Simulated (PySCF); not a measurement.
## Geometry relaxation of C4H6F4HfN2

System: C4H6F4HfN2 (cis-Hf(NCMe)2F4).
Method: PBE0-D3(BJ)/def2-SVP geometry optimisation, gas phase (PySCF 2.14.0).

It belongs to a series of runs on one base structure; here: cis, NCMe.

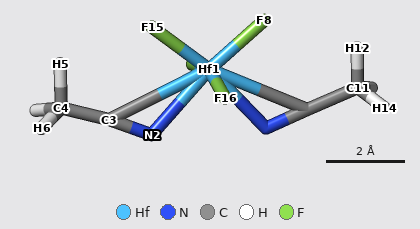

Fig. 1: The input geometry (stick view, seen at a tilt; atoms are numbered from 1 in the order of the input). Sticks mark near contacts.

Input:
```
{"job": {"xc": "PBE0", "basis": "def2-SVP", "d3": "d3bj", "grid": 1, "maxiter": 30, "shake": 0.03, "kind": "geom"}, "charge": 0, "multiplicity": 1}
Hf    -0.347450    -0.039440    -0.378330
N     -0.306080     0.139630     1.861310
C     -1.389320     0.037150     2.318830
C     -2.507980    -0.088060     2.943630
H     -3.361130    -0.119860     2.124160
H     -2.808200     0.756360     3.618450
H     -2.628330    -1.040850     3.503370
F     -0.184130    -0.060950    -2.274450
N      1.848030     0.065860    -0.258420
C      2.319380     0.030760    -1.333260
C      2.901600     0.019300    -2.627300
H      2.141280     0.005050    -3.371660
H      3.468720    -0.826320    -2.794640
H      3.474320     0.937010    -2.774630
F     -2.291130     0.006560    -0.187240
F     -0.183570     1.926240    -0.256750
F     -0.174540    -1.749030    -0.052820
```

The first line tells a small driver script what to run in PySCF; the rest is the geometry in Å.

Machine: 1 CPU thread, shared host.

Run as:
```bash
OMP_NUM_THREADS=1 python <driver script> task.json out
```

What the program printed:
```
step   0  E = -711.99120656  max force = 0.187084
step   1  E = -712.05318073  max force = 0.064212
step   2  E = -712.06339070  max force = 0.016756
step   3  E = -712.06633451  max force = 0.007560
step   4  E = -712.06784508  max force = 0.009992
step   5  E = -712.06871893  max force = 0.007526
step   6  E = -712.06923828  max force = 0.003491
step   7  E = -712.06949699  max force = 0.004046
step   8  E = -712.06988881  max force = 0.005784
step   9  E = -712.07071382  max force = 0.009903
step  10  E = -712.07186318  max force = 0.014951
step  11  E = -712.07283801  max force = 0.003612
step  12  E = -712.07319521  max force = 0.003296
step  13  E = -712.07343848  max force = 0.005929
step  14  E = -712.07466077  max force = 0.006719
step  15  E = -712.07514823  max force = 0.004569
step  16  E = -712.07607022  max force = 0.003427
step  17  E = -712.07624284  max force = 0.004278
step  18  E = -712.07652549  max force = 0.003218
step  19  E = -712.07672648  max force = 0.000552
step  20  E = -712.07677652  max force = 0.000405
step  21  E = -712.07678762  max force = 0.000137
optimisation converged
```

Trajectory as extended XYZ (Å, eV, eV/Å), 6 of the 22 frames kept, from step=0 to step=21:
```
17
Properties=species:S:1:pos:R:3:forces:R:3 step=0 energy=-19374.26756
Hf   -0.3474   -0.0394   -0.3783   -3.1302   8.1542  -1.7467
N    -0.3061    0.1396    1.8613   -2.3144  -0.2073   1.7589
C    -1.3893    0.0372    2.3188    9.6017   1.1164  -3.6315
C    -2.5080   -0.0881    2.9436   -9.6202  -0.7797   2.7197
H    -3.3611   -0.1199    2.1242    1.4559   0.0667   1.2547
H    -2.8082    0.7564    3.6185    0.4943  -0.3975  -0.4083
H    -2.6283   -1.0409    3.5034    0.2697   0.2691  -0.1468
F    -0.1841   -0.0609   -2.2744    0.2432  -0.2565  -1.4828
N     1.8480    0.0659   -0.2584    2.4179  -0.1293  -1.9688
C     2.3194    0.0308   -1.3333   -0.7309   0.0638   2.4529
C     2.9016    0.0193   -2.6273   -0.3996   2.0385   0.2576
H     2.1413    0.0050   -3.3717   -1.3003   0.0973  -0.7187
H     3.4687   -0.8263   -2.7946    1.7663  -2.1903  -0.1886
H     3.4743    0.9370   -2.7746    0.3106   0.1361   0.0054
F    -2.2911    0.0066   -0.1872   -0.3078  -0.1824   0.0808
F    -0.1836    1.9262   -0.2567    0.2395   0.2918   0.1856
F    -0.1745   -1.7490   -0.0528    1.0043  -8.0908   1.5765
17
Properties=species:S:1:pos:R:3:forces:R:3 step=4 energy=-19376.35301
Hf   -0.4296   -0.0041   -0.4466   -0.1021   0.1954   0.0084
N    -0.4468    0.1224    2.0206   -0.1586  -0.0554  -0.1692
C    -1.4786    0.0367    2.5375   -0.2826  -0.0516   0.1870
C    -2.7978   -0.0866    3.1429    0.5138   0.0940  -0.1769
H    -3.5381   -0.0630    2.3252    0.0515  -0.0095   0.1030
H    -2.9552    0.7538    3.8340   -0.1082  -0.0326  -0.0236
H    -2.8527   -1.0394    3.6872   -0.1025   0.0036  -0.0085
F    -0.2246   -0.0711   -2.3689    0.0217  -0.0084   0.0630
N     2.0394    0.0717   -0.4283   -0.1414  -0.0583  -0.1934
C     2.5297    0.0620   -1.4772    0.1047   0.0415   0.0615
C     3.0843    0.0573   -2.8124   -0.0022  -0.0826   0.1127
H     2.2302    0.0536   -3.5085    0.0468  -0.0044  -0.0165
H     3.6974   -0.8442   -2.9621   -0.0588   0.0377  -0.0311
H     3.6991    0.9532   -2.9720   -0.0226   0.0278  -0.0235
F    -2.3556   -0.0387   -0.2641    0.1174   0.0046   0.0072
F    -0.1460    1.9157   -0.2068    0.0245  -0.2640   0.0372
F    -0.0837   -1.8800   -0.0402    0.0986   0.1622   0.0626
17
Properties=species:S:1:pos:R:3:forces:R:3 step=8 energy=-19376.40862
Hf   -0.4406    0.0148   -0.4465    0.2041   0.0070   0.1425
N    -0.6188    0.0615    1.9989   -0.0526   0.0090   0.0667
C    -1.6000   -0.0105    2.6048    0.2416   0.0214  -0.2333
C    -2.8828   -0.1053    3.2414   -0.2974  -0.0308   0.2085
H    -3.6447   -0.0774    2.4463    0.0211   0.0042  -0.0051
H    -3.0448    0.7380    3.9270    0.0105  -0.0024   0.0053
H    -2.9747   -1.0529    3.7904    0.0138   0.0064   0.0139
F    -0.2372   -0.0448   -2.3687   -0.0863   0.0147  -0.0218
N     2.0238    0.0678   -0.5845    0.0434   0.0319  -0.0625
C     2.5964    0.0779   -1.5886   -0.0568  -0.0282   0.0084
C     3.1976    0.0762   -2.9015    0.0096  -0.0078  -0.0304
H     2.3687    0.0556   -3.6278    0.0262  -0.0025   0.0154
H     3.8239   -0.8164   -3.0399    0.0013   0.0206   0.0094
H     3.7964    0.9836   -3.0590    0.0109  -0.0041   0.0129
F    -2.3646   -0.0488   -0.2812   -0.0220   0.0204  -0.0817
F    -0.0614    1.8843   -0.0825   -0.0399   0.0004  -0.0191
F     0.0344   -1.8044    0.0318   -0.0276  -0.0603  -0.0291
17
Properties=species:S:1:pos:R:3:forces:R:3 step=13 energy=-19376.50521
Hf   -0.6966    0.0379   -0.7204   -0.2532   0.0374  -0.2215
N    -1.4652   -0.0786    1.6149   -0.1188   0.0477   0.3049
C    -2.1198   -0.1157    2.5652    0.1501  -0.0345  -0.1130
C    -2.9432   -0.1754    3.7600    0.0875   0.0216  -0.1349
H    -4.0056   -0.2017    3.4770    0.0170  -0.0052  -0.0137
H    -2.7597    0.7093    4.3855    0.0024   0.0094  -0.0063
H    -2.6989   -1.0797    4.3350   -0.0071  -0.0081  -0.0065
F    -0.7059    0.1233   -2.6462    0.1423  -0.0149  -0.0964
N     1.6561    0.0661   -1.3818    0.1874  -0.0241   0.0201
C     2.6109    0.0953   -2.0268   -0.1125  -0.0193   0.0293
C     3.7820    0.1270   -2.8759    0.0382   0.0363   0.0441
H     3.4701    0.0686   -3.9278   -0.0214  -0.0070  -0.0223
H     4.4386   -0.7233   -2.6471    0.0048  -0.0217   0.0076
H     4.3367    1.0629   -2.7187   -0.0055   0.0012   0.0059
F    -2.6212    0.0630   -0.8014   -0.1339  -0.0053   0.1302
F    -0.1354    1.7884   -0.0940   -0.0049  -0.0391   0.0414
F    -0.1714   -1.7679   -0.2373    0.0275   0.0255   0.0311
17
Properties=species:S:1:pos:R:3:forces:R:3 step=17 energy=-19376.58152
Hf   -1.2353    0.0018   -1.2338    0.2200   0.0118   0.1727
N    -1.5645   -0.0300    1.2105    0.0270  -0.0265  -0.2008
C    -1.8709   -0.0466    2.3191    0.0115   0.0083   0.0780
C    -2.2464   -0.0624    3.7135   -0.0209  -0.0048   0.1181
H    -3.3417   -0.0647    3.8073   -0.0004   0.0049  -0.0148
H    -1.8444    0.8290    4.2161   -0.0106  -0.0086   0.0092
H    -1.8443   -0.9637    4.1981   -0.0027   0.0071   0.0040
F    -1.1402    0.0423   -3.1551   -0.0361  -0.0013  -0.0382
N     1.2180    0.0116   -1.5824   -0.1600  -0.0046  -0.0378
C     2.3304    0.0244   -1.8779    0.1527   0.0642   0.1139
C     3.7431    0.0635   -2.1958   -0.0217  -0.0640  -0.0515
H     3.8852    0.1876   -3.2792   -0.0180  -0.0017   0.0172
H     4.2219   -0.8741   -1.8763   -0.0064   0.0309  -0.0142
H     4.2139    0.9078   -1.6726    0.0053   0.0012  -0.0036
F    -3.1569   -0.0206   -1.1341   -0.0288   0.0028  -0.0266
F    -0.7136    1.7857   -0.6649   -0.0289   0.0221  -0.0961
F    -0.6831   -1.7919   -0.7324   -0.0821  -0.0417  -0.0297
17
Properties=species:S:1:pos:R:3:forces:R:3 step=21 energy=-19376.59634
Hf   -1.1941    0.0074   -1.1983    0.0029  -0.0040   0.0042
N    -1.4681   -0.0185    1.2400    0.0022   0.0056  -0.0039
C    -1.8193   -0.0332    2.3368    0.0001  -0.0012  -0.0027
C    -2.2780   -0.0528    3.7089    0.0016  -0.0005   0.0060
H    -3.3773   -0.0497    3.7265   -0.0010   0.0004  -0.0004
H    -1.9077    0.8343    4.2417   -0.0006   0.0002  -0.0002
H    -1.9134   -0.9586    4.2136   -0.0007   0.0007   0.0001
F    -1.0894    0.0240   -3.1205    0.0018  -0.0012  -0.0010
N     1.2451    0.0092   -1.4654   -0.0036  -0.0050   0.0028
C     2.3470    0.0230   -1.8002    0.0014   0.0071  -0.0024
C     3.7261    0.0452   -2.2383   -0.0015  -0.0025  -0.0008
H     3.7597    0.0809   -3.3367    0.0003  -0.0008   0.0011
H     4.2454   -0.8596   -1.8921   -0.0008   0.0003  -0.0005
H     4.2335    0.9327   -1.8346    0.0004  -0.0002   0.0000
F    -3.1162    0.0116   -1.0908   -0.0026   0.0008  -0.0021
F    -0.7058    1.8234   -0.6993   -0.0014   0.0018   0.0002
F    -0.7160   -1.8198   -0.7312    0.0013  -0.0015  -0.0006
```

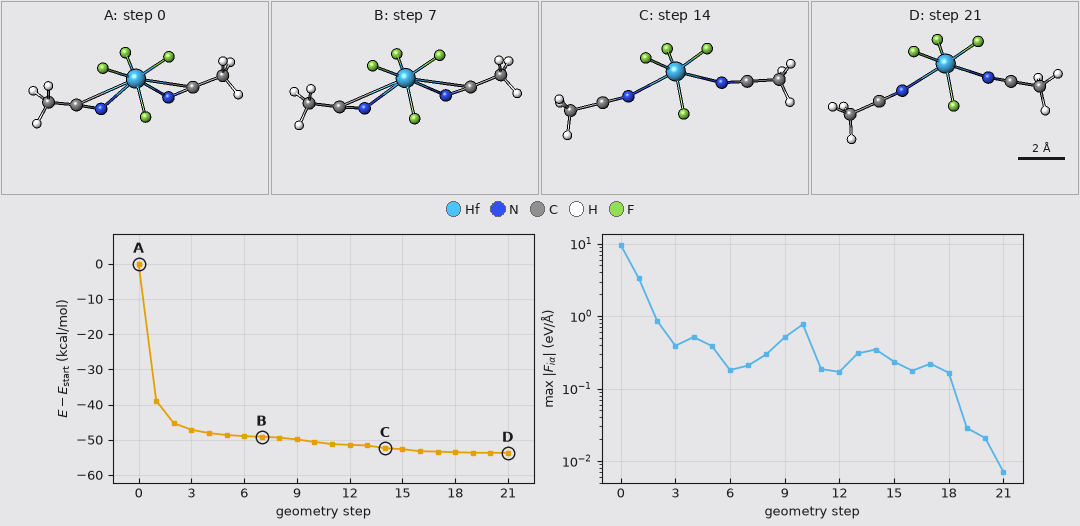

Fig. 2: Frames of the relaxation (ball-and-stick view, seen at a tilt) above the curves, on which the letters mark them (steps are counted from 0).

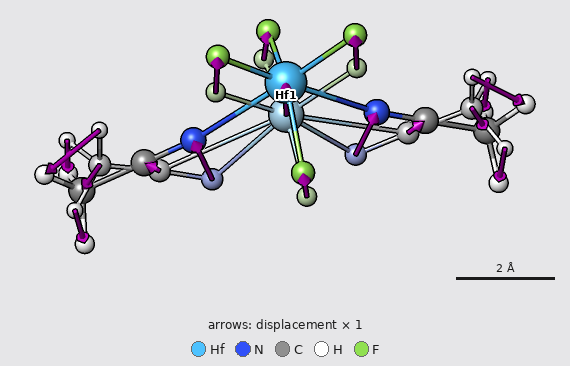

Fig. 3: Start (faint) and end (solid) with the displacements as pink arrows, at true length (ball-and-stick view, seen at a tilt). The two geometries are laid on each other by the best rigid fit. The energy falls by 53.7 kcal/mol in 21 geometry steps. Largest force component: 9.6 eV/Å at the start, 0.0071 eV/Å at the end. The largest move after the best rigid fit is that of H5, 1.64 Å. By element the largest moves are H 1.64 Å, N 1.37 Å, F 1.26 Å, Hf 1.18 Å, C 0.87 Å. Among the contacts that change: Hf1–C10 2.834 → 3.592 Å, Hf1–C3 2.892 → 3.590 Å, Hf1–N9 2.201 → 2.454 Å, Hf1–N2 2.247 → 2.454 Å. Among the angles that change: Hf1–N9–C10 110.4° → 169.3°, Hf1–N2–C3 111.3° → 168.7°, F16–Hf1–F17 162.3° → 138.9°. (Atoms are counted from 1 in the order of the input.)

Results in brief:

- outcome: converged
- total energy: −712.076788 hartree
- dipole moment: 8.92 D
- wall time: 11 min
- peak memory: 1 GiB

Hardware: one thread of Arm Neoverse V2. The machine was shared with other jobs.
